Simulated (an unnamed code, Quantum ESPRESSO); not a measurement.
# TbAl (Pm-3m): electron-phonon coupling, part 2 of 4

How strong is the electron-phonon coupling in TbAl (Pm-3m)?

Quantum ESPRESSO 7.5; DFT PBEsol, scalar-relativistic, plane waves, PseudoDojo norm-conserving, 4f in core pseudopotentials.

So far. Step 2 (A probe with smearing): No gap opens on this mesh, so smearing is kept; the start stands at -2.5 GPa. Step 4 (Ground state): The cell stands at -0.13 GPa, close enough for phonons. The relaxed cell has a = 3.558 Å (conventional setting).

## 7. Phonons on a q mesh

Linear response treats each wavevector in the unit cell, with no supercell; the 2×2×2 mesh fixes the range of the force constants to be had. The change of the potential is kept for the electron-phonon matrix elements.

File ph.in:

```
phonons
&INPUTPH
  prefix          = 'x'
  outdir          = './tmp'
  fildyn          = 'x.dyn'
  tr2_ph          = 1.0d-18
  alpha_mix(1)    = 0.4
  nmix_ph         = 8
  ldisp           = .true.
  nq1             = 2
  nq2             = 2
  nq3             = 2
  electron_phonon = 'interpolated'
  fildvscf        = 'dvscf'
  el_ph_sigma     = 0.005
  el_ph_nsigma    = 10
/
```

Command:

```bash
$ OMP_NUM_THREADS=1 mpirun -n 4 ph.x -nk 4 -in ph.in > ph.out
```

Numbers of over 12 decimals in the logs are rounded to 6 here.

The program printed:

```text
[banners, grids, parts of the stress and lines that vanish by symmetry left out]
[banner, memory and clock lines left out]
Program PHONON v.7.5

     ./tmp/x.save/

     IMPORTANT: XC functional enforced from input :
     Exchange-correlation= PBESOL
                           (   1   4  10   8   0   0   0)
     Any further DFT definition will be discarded
     Please, verify this is what you really want

     G-vector sticks info

     Reading collected, re-writing distributed wavefunctions in ./tmp/

     Dynamical matrices for ( 2, 2, 2)  uniform grid of q-points
     (   4 q-points):
       N         xq(1)         xq(2)         xq(3)
       1   0.000000000   0.000000000   0.000000000
       2   0.000000000   0.000000000  -0.500000000
       3   0.000000000  -0.500000000  -0.500000000
       4  -0.500000000  -0.500000000  -0.500000000

     Number and degeneracy of irreps per q-point
       N         xq(1)         xq(2)         xq(3)   N irreps
       1   0.000000000   0.000000000   0.000000000       2
        3   3
       2   0.000000000   0.000000000  -0.500000000       4
[...]
3   0.000000000  -0.500000000  -0.500000000       4
[...]
4  -0.500000000  -0.500000000  -0.500000000       2
        3   3

     Saving dvscf to file. Distribute only q points, not irreducible representations.

     Calculation of q =    0.0000000   0.0000000   0.0000000

     phonons

     bravais-lattice index     =            1
     lattice parameter (alat)  =       6.7238  a.u.
     unit-cell volume          =     303.9818 (a.u.)^3
     number of atoms/cell      =            2
     number of atomic types    =            2
     kinetic-energy cut-off    =      42.0000  Ry
     charge density cut-off    =     168.0000  Ry
     convergence threshold     =      1.0E-18
     beta                      =       0.4000
     number of iterations used =            8
     Exchange-correlation= PBESOL
                           (   1   4  10   8   0   0   0)

     celldm(1)=    6.72382  celldm(2)=    0.00000  celldm(3)=    0.00000
     celldm(4)=    0.00000  celldm(5)=    0.00000  celldm(6)=    0.00000

     crystal axes: (cart. coord. in units of alat)
               a(1) = (  1.0000  0.0000  0.0000 )
               a(2) = (  0.0000  1.0000  0.0000 )
               a(3) = (  0.0000  0.0000  1.0000 )

     reciprocal axes: (cart. coord. in units 2 pi/alat)
               b(1) = (  1.0000  0.0000  0.0000 )
               b(2) = (  0.0000  1.0000  0.0000 )
               b(3) = (  0.0000  0.0000  1.0000 )

     Atoms inside the unit cell:

     Cartesian axes

     site n.  atom      mass           positions (alat units)
        1  Tb    158.9254   tau(    1) = (    0.50000    0.50000    0.50000  )
        2  Al     26.9815   tau(    2) = (    0.00000    0.00000    0.00000  )

     Computing dynamical matrix for
                    q = (   0.0000000   0.0000000   0.0000000 )

     49 Sym.Ops. (with q -> -q+G )

     G cutoff =  192.3894  (  11075 G-vectors)     FFT grid: ( 27, 27, 27)

     number of k points=    35  Methfessel-Paxton smearing, width (Ry)=  0.0200

     PseudoPot. # 1 for Tb read from file:
     ./pseudo/Tb.upf
     Pseudo is Norm-conserving + core correction, Zval = 11.0

     PseudoPot. # 2 for Al read from file:
     ./pseudo/Al.upf
     Pseudo is Norm-conserving + core correction, Zval =  3.0

     Mode symmetry, O_h (m-3m)  point group:

     Atomic displacements:
     There are    2 irreducible representations

     Representation     1      3 modes -  To be done

     Representation     2      3 modes -  To be done

     Alpha used in Ewald sum =   1.7000

     Representation #   1 modes #   1   2   3

     Self-consistent Calculation
      thresh= 1.000E-02 alpha_mix =  0.400 |ddv_scf|^2 =  3.627E-08
      thresh= 1.904E-05 alpha_mix =  0.400 |ddv_scf|^2 =  2.180E-09
      thresh= 4.669E-06 alpha_mix =  0.400 |ddv_scf|^2 =  2.628E-10
      thresh= 1.621E-06 alpha_mix =  0.400 |ddv_scf|^2 =  1.542E-12
[...]
End of self-consistent calculation

     Convergence has been achieved

     Representation #   2 modes #   4   5   6

     Self-consistent Calculation
[...]
End of self-consistent calculation

     Convergence has been achieved

     Number of q in the star =    1
     List of q in the star:
[...]
Diagonalizing the dynamical matrix

     q = (    0.000000000   0.000000000   0.000000000 )

 **************************************************************************
     freq (    1) =      -0.037415 [THz] =      -1.248043 [cm-1]
     freq (    2) =      -0.037415 [THz] =      -1.248043 [cm-1]
     freq (    3) =      -0.037415 [THz] =      -1.248043 [cm-1]
     freq (    4) =       6.800117 [THz] =     226.827492 [cm-1]
     freq (    5) =       6.800117 [THz] =     226.827492 [cm-1]
     freq (    6) =       6.800117 [THz] =     226.827492 [cm-1]
 **************************************************************************

     Mode symmetry, O_h (m-3m)  point group:

     freq (   1-   3) =         -1.2  [cm-1]   --> T_1u G_15  G_4- I
     freq (   4-   6) =        226.8  [cm-1]   --> T_1u G_15  G_4- I
     Electron-phonon interaction  ...

     [... narrower broadenings left out ...]
     Gaussian Broadening:   0.020 Ry, ngauss=   0
     DOS =  4.728168 states/spin/Ry/Unit Cell at Ef= 10.218778 eV
     lambda(    1)=  0.0000   gamma=    0.00 GHz
     lambda(    2)=  0.0000   gamma=    0.00 GHz
     lambda(    3)=  0.0000   gamma=    0.00 GHz
     lambda(    4)=  0.0019   gamma=    0.39 GHz
     lambda(    5)=  0.0019   gamma=    0.39 GHz
     lambda(    6)=  0.0019   gamma=    0.39 GHz
     [... wider broadenings left out ...]

     Number of q in the star =    1
     List of q in the star:
[...]
Calculation of q =    0.0000000   0.0000000  -0.5000000
     [... set-up and bands at k+q left out ...]

     Mode symmetry, D_4h(4/mmm) point group:

     Atomic displacements:
     There are    4 irreducible representations

     Representation     1      1 modes -  To be done

     Representation     2      2 modes -  To be done

[...]
Message from routine init_vloc:
     Interpolation table for Vloc re-allocated

     Alpha used in Ewald sum =   1.7000

     Representation #   1 mode #   1

     Self-consistent Calculation

[...]
[... iterations left out ...]
[...]
End of self-consistent calculation

     Convergence has been achieved

     Representation #   2 modes #   2   3

     Self-consistent Calculation

[...]
[... iterations left out ...]
[...]
End of self-consistent calculation

     Convergence has been achieved

     Representation #   3 mode #   4

[...]
[... iterations left out ...]
[...]
Convergence has been achieved

     Representation #   4 modes #   5   6

[...]
[... iterations left out ...]
[...]
Convergence has been achieved

     Number of q in the star =    3
     List of q in the star:
[...]
Diagonalizing the dynamical matrix

     q = (    0.000000000   0.000000000  -0.500000000 )

 **************************************************************************
     freq (    1) =       2.612419 [THz] =      87.140903 [cm-1]
     freq (    2) =       2.612419 [THz] =      87.140903 [cm-1]
     freq (    3) =       3.912131 [THz] =     130.494647 [cm-1]
     freq (    4) =       6.746073 [THz] =     225.024782 [cm-1]
     freq (    5) =       6.746073 [THz] =     225.024782 [cm-1]
     freq (    6) =       6.860563 [THz] =     228.843738 [cm-1]
 **************************************************************************

     Mode symmetry, D_4h(4/mmm) point group:

     freq (   1-   2) =         87.1  [cm-1]   --> E_g  X_5  M_5
     freq (   3-   3) =        130.5  [cm-1]   --> A_1g X_1  M_1
     freq (   4-   5) =        225.0  [cm-1]   --> E_u  X_5' M_5'
     freq (   6-   6) =        228.8  [cm-1]   --> A_2u X_4' M_4'
     Electron-phonon interaction  ...

     [... narrower broadenings left out ...]
     Gaussian Broadening:   0.020 Ry, ngauss=   0
     DOS =  4.728168 states/spin/Ry/Unit Cell at Ef= 10.218778 eV
     lambda(    1)=  0.1245   gamma=    3.84 GHz
     lambda(    2)=  0.1245   gamma=    3.84 GHz
     lambda(    3)=  0.0711   gamma=    4.91 GHz
     lambda(    4)=  0.0317   gamma=    6.51 GHz
     lambda(    5)=  0.0317   gamma=    6.51 GHz
     lambda(    6)=  0.0235   gamma=    5.00 GHz
     [... wider broadenings left out ...]

     Number of q in the star =    3
     List of q in the star:
[...]
Calculation of q =    0.0000000  -0.5000000  -0.5000000
     [... set-up and bands at k+q left out ...]

     Mode symmetry, D_4h(4/mmm) point group:

     Atomic displacements:
     There are    4 irreducible representations

[...]
Alpha used in Ewald sum =   1.7000

     Representation #   1 mode #   1

[...]
Convergence has been achieved

     Representation #   2 mode #   2

[...]
Convergence has been achieved

     Representation #   3 modes #   3   4

[...]
Convergence has been achieved

     Representation #   4 modes #   5   6

[...]
Convergence has been achieved

     Number of q in the star =    3
     List of q in the star:
[...]
Diagonalizing the dynamical matrix

     q = (    0.000000000  -0.500000000  -0.500000000 )

 **************************************************************************
     freq (    1) =       0.786061 [THz] =      26.220172 [cm-1]
     freq (    2) =       0.786061 [THz] =      26.220172 [cm-1]
     freq (    3) =       2.161241 [THz] =      72.091238 [cm-1]
     freq (    4) =       7.265473 [THz] =     242.350077 [cm-1]
     freq (    5) =       7.864908 [THz] =     262.345080 [cm-1]
     freq (    6) =       7.864908 [THz] =     262.345080 [cm-1]
 **************************************************************************

     Mode symmetry, D_4h(4/mmm) point group:

     freq (   1-   2) =         26.2  [cm-1]   --> E_u  X_5' M_5'
     freq (   3-   3) =         72.1  [cm-1]   --> B_1u X_2' M_2'
     freq (   4-   4) =        242.4  [cm-1]   --> A_2u X_4' M_4'
     freq (   5-   6) =        262.3  [cm-1]   --> E_u  X_5' M_5'
     Electron-phonon interaction  ...

     [... narrower broadenings left out ...]
     Gaussian Broadening:   0.020 Ry, ngauss=   0
     DOS =  4.728168 states/spin/Ry/Unit Cell at Ef= 10.218778 eV
     lambda(    1)=  2.1230   gamma=    5.92 GHz
     lambda(    2)=  2.1230   gamma=    5.92 GHz
     lambda(    3)=  0.0102   gamma=    0.22 GHz
     lambda(    4)=  0.0018   gamma=    0.44 GHz
     lambda(    5)=  0.0268   gamma=    7.49 GHz
     lambda(    6)=  0.0268   gamma=    7.49 GHz
     [... wider broadenings left out ...]

     Number of q in the star =    3
     List of q in the star:
[...]
Calculation of q =   -0.5000000  -0.5000000  -0.5000000
     [... set-up and bands at k+q left out ...]

     Mode symmetry, O_h (m-3m)  point group:

     Atomic displacements:
     There are    2 irreducible representations

     Representation     1      3 modes -  To be done

     Representation     2      3 modes -  To be done

     Alpha used in Ewald sum =   1.7000

     Representation #   1 modes #   1   2   3

     Self-consistent Calculation

[...]
[... iterations left out ...]
[...]
End of self-consistent calculation

     Convergence has been achieved

     Representation #   2 modes #   4   5   6

     Self-consistent Calculation

      thresh= 1.000E-02 alpha_mix =  0.400 |ddv_scf|^2 =  1.081E-07

      [... iterations left out ...]
      thresh= 1.407E-10 alpha_mix =  0.400 |ddv_scf|^2 =  2.378E-21

     End of self-consistent calculation

     Convergence has been achieved

     Number of q in the star =    1
     List of q in the star:
          1  -0.500000000  -0.500000000  -0.500000000

     Diagonalizing the dynamical matrix

     q = (   -0.500000000  -0.500000000  -0.500000000 )

 **************************************************************************
     freq (    1) =       3.789168 [THz] =     126.393056 [cm-1]
     freq (    2) =       3.789168 [THz] =     126.393056 [cm-1]
     freq (    3) =       3.789168 [THz] =     126.393056 [cm-1]
     freq (    4) =       7.878306 [THz] =     262.792013 [cm-1]
     freq (    5) =       7.878306 [THz] =     262.792013 [cm-1]
     freq (    6) =       7.878306 [THz] =     262.792013 [cm-1]
 **************************************************************************

     Mode symmetry, O_h (m-3m)  point group:

     freq (   1-   3) =        126.4  [cm-1]   --> T_2g G_25' G_5+
     freq (   4-   6) =        262.8  [cm-1]   --> T_1u G_15  G_4-
     Electron-phonon interaction  ...

     [... narrower broadenings left out ...]
     Gaussian Broadening:   0.020 Ry, ngauss=   0
     DOS =  4.728168 states/spin/Ry/Unit Cell at Ef= 10.218778 eV
     lambda(    1)=  0.0400   gamma=    2.59 GHz
     lambda(    2)=  0.0400   gamma=    2.59 GHz
     lambda(    3)=  0.0400   gamma=    2.59 GHz
     lambda(    4)=  0.0717   gamma=   20.11 GHz
     lambda(    5)=  0.0719   gamma=   20.15 GHz
     lambda(    6)=  0.0716   gamma=   20.06 GHz
     [... wider broadenings left out ...]

     Number of q in the star =    1
     List of q in the star:
          1  -0.500000000  -0.500000000  -0.500000000


[key lines of the parts left out:]
the Fermi energy is    10.2217 ev
```

Read from the output:

```yaml
largest_acoustic_frequency_at_the_zone_centre_before_the_sum_rule: -1.25 cm⁻¹
highest_optical_zone_centre_mode_no_lo_to_term: 226.8 cm⁻¹
lowest_optical_zone_centre_mode: 226.8 cm⁻¹
lowest_mode_on_the_q_mesh_acoustic_ones_at_the_zone_centre_apart: 26.22 cm⁻¹
```

Frequencies (cm⁻¹) at each irreducible wavevector; negative means imaginary. Frequencies by wavevector:

```
 q (fractions)  star  mode 1  mode 2  mode 3  mode 4  mode 5  mode 6
         0 0 0     1   -1.25   -1.25   -1.25   226.8   226.8   226.8
      0 0 -0.5     3   87.14   87.14   130.5     225     225   228.8
   0 -0.5 -0.5     3   26.22   26.22   72.09   242.3   262.4   262.4
-0.5 -0.5 -0.5     1   126.4   126.4   126.4   262.8   262.8   262.8
```

Couplings of single modes at a Gaussian broadening of 0.02 Ry, as ph.x prints them; it sets λ to zero for modes under 20 cm⁻¹. Mode couplings:

| q (fractions) | mode | frequency (cm⁻¹) | λ | linewidth γ (GHz) |
| --- | --- | --- | --- | --- |
| 0 0 -0.5 | 1 | 87.14 | 0.1245 | 3.84 |
| 0 0 -0.5 | 2 | 87.14 | 0.1245 | 3.84 |
| 0 0 -0.5 | 3 | 130.5 | 0.0711 | 4.91 |
| 0 0 -0.5 | 4 | 225 | 0.0317 | 6.51 |
| 0 0 -0.5 | 5 | 225 | 0.0317 | 6.51 |
| 0 0 -0.5 | 6 | 228.8 | 0.0235 | 5 |
| 0 -0.5 -0.5 | 1 | 26.22 | 2.123 | 5.92 |
| 0 -0.5 -0.5 | 2 | 26.22 | 2.123 | 5.92 |
| 0 -0.5 -0.5 | 3 | 72.09 | 0.0102 | 0.22 |
| 0 -0.5 -0.5 | 4 | 242.3 | 0.0018 | 0.44 |
| 0 -0.5 -0.5 | 5 | 262.4 | 0.0268 | 7.49 |
| 0 -0.5 -0.5 | 6 | 262.4 | 0.0268 | 7.49 |
| -0.5 -0.5 -0.5 | 1 | 126.4 | 0.04 | 2.59 |
| -0.5 -0.5 -0.5 | 2 | 126.4 | 0.04 | 2.59 |
| -0.5 -0.5 -0.5 | 3 | 126.4 | 0.04 | 2.59 |
| -0.5 -0.5 -0.5 | 4 | 262.8 | 0.0717 | 20.11 |
| -0.5 -0.5 -0.5 | 5 | 262.8 | 0.0719 | 20.15 |
| -0.5 -0.5 -0.5 | 6 | 262.8 | 0.0716 | 20.06 |

Optical modes; normalised displacements of the dynamical-matrix file. Modes at Γ, with each element's share of the kinetic energy:

| mode | frequency (cm⁻¹) | symmetry | Tb % | Al % |
| --- | --- | --- | --- | --- |
| 1 | 226.8 | T1u | 15 | 85 |
| 2 | 226.8 | T1u | 15 | 85 |
| 3 | 226.8 | T1u | 15 | 85 |

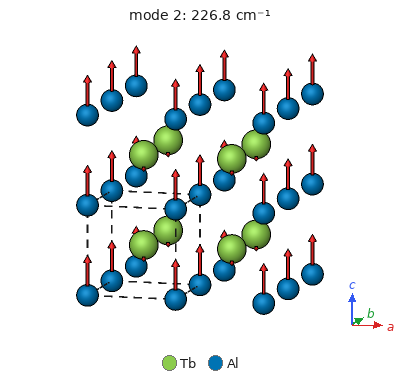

Displacement patterns of mode 2 at Γ; arrows are exaggerated. 2×2×2 cells are drawn. Some periodic images of atoms are drawn too.

The acoustic modes at Γ come out as far as 1.2 cm⁻¹ from zero, where they should vanish, a small numerical error.

## 8. Force constants in real space

The dynamical matrices of the mesh are Fourier-transformed to force constants in real space.

File q2r.in:

```
&INPUT
  fildyn = 'x.dyn'
  zasr   = 'crystal'
  flfrc  = 'x.fc'
  la2F   = .true.
/
```

Command:

```bash
$ q2r.x < q2r.in > q2r.out
```

The program printed:

```text
[banners, grids, parts of the stress and lines that vanish by symmetry left out]
[banner, memory and clock lines left out]
Program Q2R v.7.5

  reading grid info from file x.dyn0

  reading force constants from file x.dyn1
  Dielectric Tensor not found
  nqs=            1
 q=   0.00000000  0.00000000  0.00000000
  reading force constants from file x.dyn2
  nqs=            3
 q=   0.00000000  0.00000000 -0.50000000
[...]
reading force constants from file x.dyn3
  nqs=            3
[...]
q=  -0.50000000  0.00000000 -0.50000000
  reading force constants from file x.dyn4
  nqs=            1
 q=  -0.50000000 -0.50000000 -0.50000000

      q-space grid ok, #points =    8

      fft-check success (sum of imaginary terms < 10^-12)

   Preparing gamma for a2F

 Broadening =      0.005
      q-space grid ok, #points =    8

      fft-check success (sum of imaginary terms < 10^-12)

 Broadening =      0.010
[...]
Broadening =      0.045
      q-space grid ok, #points =    8

      fft-check success (sum of imaginary terms < 10^-12)

 Broadening =      0.050
      q-space grid ok, #points =    8

      fft-check success (sum of imaginary terms < 10^-12)
```

## 9. Dispersion

From the force constants any wavevector is cheap; points of the mesh come back as solved, but for the sum rule and, in polar crystals, the LO-TO term at Γ; the rest is interpolation.

File matdyn.in:

```
&INPUT
  asr              = 'crystal'
  flfrc            = 'x.fc'
  flfrq            = 'x.freq'
  flvec            = 'x.modes'
  q_in_band_form   = .true.
  q_in_cryst_coord = .true.
/
8
  0.0000000   0.0000000   0.0000000  12  ! GAMMA
  0.0000000   0.5000000   0.0000000  12  ! X
  0.5000000   0.5000000   0.0000000  12  ! M
  0.0000000   0.0000000   0.0000000  12  ! GAMMA
  0.5000000   0.5000000   0.5000000  12  ! R
  0.0000000   0.5000000   0.0000000   1  ! X
  0.5000000   0.5000000   0.5000000  12  ! R
  0.5000000   0.5000000   0.0000000   1  ! M
```

Command:

```bash
$ matdyn.x -in matdyn.in > matdyn.out
```

The program printed:

```text
[banner, memory and clock lines left out]
Program MATDYN v.7.5

 mass for atomic type   1 not given; uses mass from file x.fc
 mass for atomic type   2 not given; uses mass from file x.fc
 Norm of the difference between old and new effective charges:    0.000000

 Norm of the difference between old and new force-constants:   9.33987e-06

     Message from routine matdyn:
     Z* not found in file x.fc, TO-LO splitting at q=0 will be absent!
     Message from routine matdyn:
     Z* not found in file x.fc, TO-LO splitting at q=0 will be absent!

Note: The following floating-point exceptions are signalling: IEEE_UNDERFLOW_FLAG
```

This step gave:

| Property | Result |
| --- | --- |
| lowest frequency on the path | 0 cm⁻¹ |
| mean frequency | 160.4 cm⁻¹ |
| Debye temperature (second moment) | 337 K |
| logarithmic mean frequency | 134 cm⁻¹ |

Matdyn.x, sum rule crystal. The phonon branches at the labelled points (cm⁻¹):

```csv
point,branch 1,branch 2,branch 3,branch 4,branch 5,branch 6
Γ,0,0,0,227,227,227
X,87,87,130,225,225,229
M,26,26,72,242,262,262
Γ,0,0,0,227,227,227
R,126,126,126,263,263,263
X,87,87,130,225,225,229
jump to R,126,126,126,263,263,263
M,26,26,72,242,262,262
```

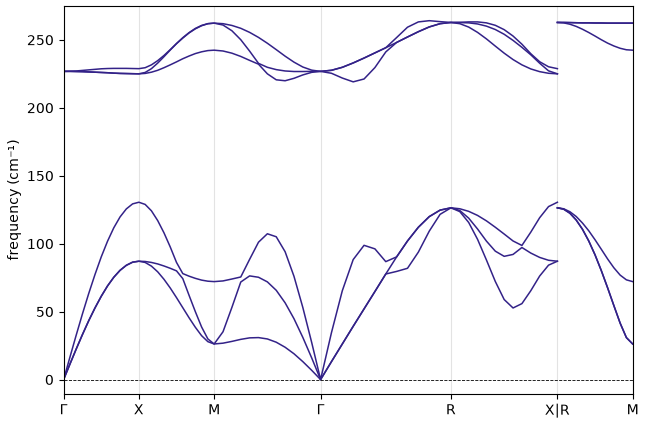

Phonon branches along the path.

Lowest modes at the softest wavevector of the mesh; phase exp(i q.(R + tau)). Modes at q = (0.500, 0.500, 0.000), with each element's share of the kinetic energy:

```csv
mode,frequency (cm⁻¹),Tb %,Al %
1,26.2,76,24
2,26.2,76,24
3,72.1,100,0
4,242.3,0,100
5,262.3,24,76
6,262.3,24,76
```

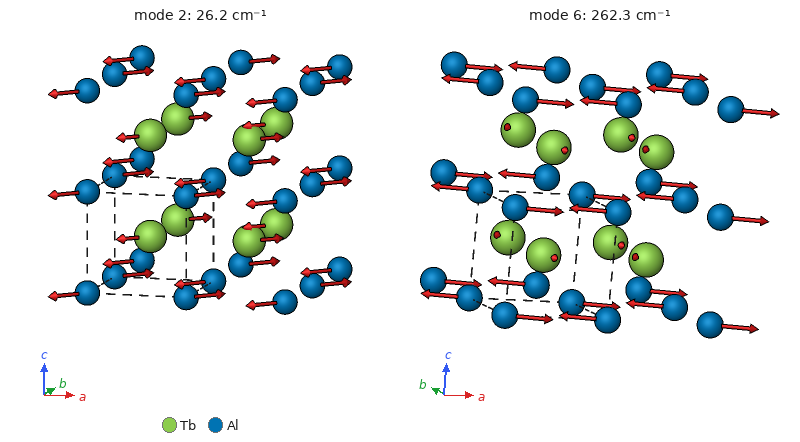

Displacement patterns of modes 2 and 6 at q = (0.500, 0.500, 0.000); arrows are exaggerated. 2×2×2 cells are drawn. Some periodic images of atoms are drawn too.

Force constants by pair (phonopy on the run's constants); pairs near half the supercell's span include their periodic images. Pair force constants, by row:

```
atom  neighbour  distance (Å)  third of the trace (eV/Å²)  along the pair's line (eV/Å²)
 Tb1     itself             0                       6.944                              –
 Tb1         Al         3.081                     -0.5456                           -2.3
 Tb1         Tb         3.558                     -0.7962                         -2.874
 Tb1         Tb         5.032                     -0.0311                         0.0889
 Tb1         Tb         6.163                     -0.0975                        -0.0975
 Al2     itself             0                       5.336                              –
 Al2         Tb         3.081                     -0.5456                           -2.3
 Al2         Al         3.558                      -0.352                        -0.2762
 Al2         Al         5.032                      0.0907                         0.0241
 Al2         Al         6.163                     -0.1879                        -0.1879
```

Harmonic mean-square displacement, third of the trace. Mean-square displacements:

| T (K) | Tb1 U_eq (Å²) | Al2 U_eq (Å²) |
| --- | --- | --- |
| 0 | 0.00141 | 0.00334 |
| 100 | 0.00352 | 0.00546 |
| 300 | 0.00992 | 0.01304 |
| 600 | 0.01972 | 0.02534 |

Mode patterns, pair constants, displacements and means over the zone were worked out by phonopy from the force constants of q2r.x.

All branches are real along the path.

(Continued in part 3 of 4.)

[Host names and launcher messages were left out of these logs when they were recorded.]

[Logs are printed without paths, hosts, clocks, repeated set-up lines and the standing remarks that a program may print on its own settings, such as how far it seeks lower states.]

[Hosts, paths, dates, database ids (printed as entryN), source tags and the programs' standing remarks are cut or masked in the printed files.]
